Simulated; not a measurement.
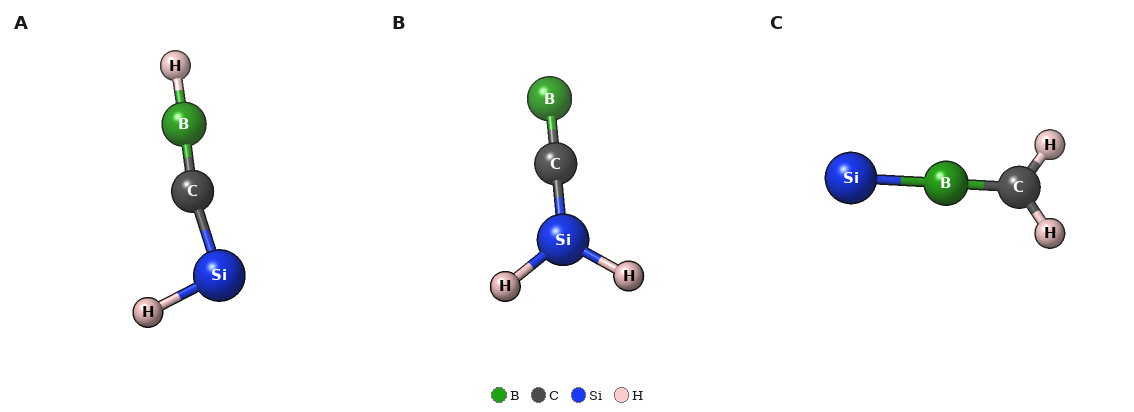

3 stationary structures of one formula. State: charge −1, singlet. Geometries: PBE0-D4/def2-TZVPD. Electronic energies: PBE-D4/def2-TZVPPD, without zero-point energy. No frequency run is at hand to confirm each as a minimum.

**Which structure is the most stable?**

A is lowest; C lies 15.1 kJ/mol above it, B lies 159.4 kJ/mol above it (C2v).

Timing: 3 timed runs behind this (PBE-D4/def2-TZVPPD; inputs of 5 atoms) needed 1.2 to 1.9 s of wall time each, on 2 threads of Arm Neoverse V2. The hosts were shared, and the program was a development build.
